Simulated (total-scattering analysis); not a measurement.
# Hcp Zr on heating

448 atoms of hcp Zr were heated step by step at zero pressure. The method: classical molecular dynamics, EAM Zr potential (Mendelev and Ackland, Philos. Mag. Lett. 87, 349 (2007)). Each point is an average over 5.2 ps; the energy holds the mean potential energy and 3/2 kT of motion.

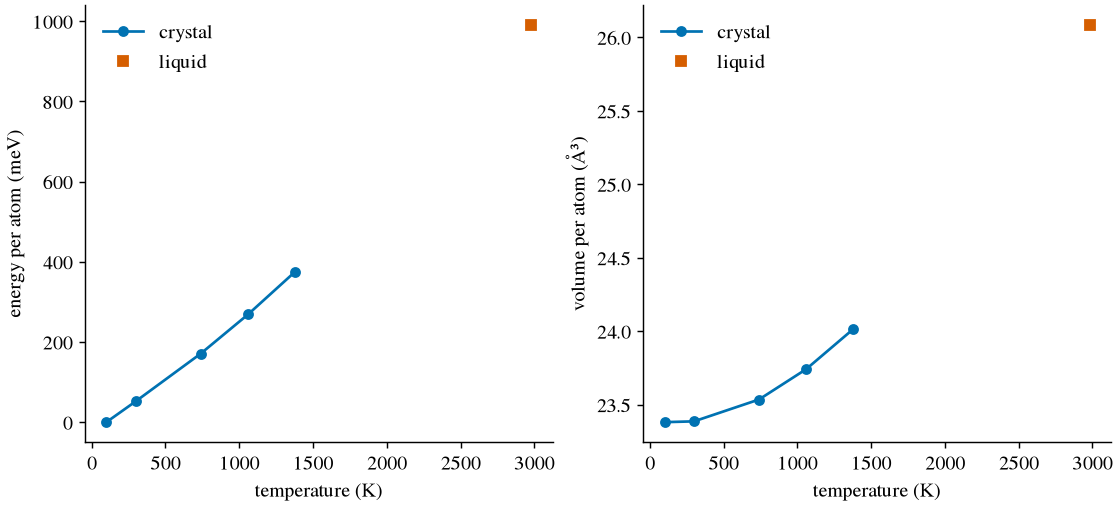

In the crystal the energy rises in a line that grows steeper with temperature. Up to 740 K its slope is 3.11 k per atom (k is Boltzmann's constant). Classical mechanics gives 3 k for atoms on harmonic springs, half in motion and half in the springs: the rule of Dulong and Petit. Quantum effects, which this run leaves out, would lower it at low temperature. The volume per atom grows with it. A straight line up to 740 K means a linear expansion coefficient of 3.7 × 10⁻⁶ per K (a third of the relative slope of the volume). That is this potential's value, not a measured one. The crystal still holds at 1380 K, and the run at 2980 K is liquid. A periodic crystal has no surface where melting could begin and overheats, so these runs only say that the potential's melting point lies below 2980 K.

Unless a measurement is named, the values are calculated.

The run (LAMMPS, dynamics of 29125 steps in all, Zr, 448 atoms) took 28 s on 1 thread of Intel Xeon Platinum 8375C at 2.90GHz (Ice Lake), shared host.
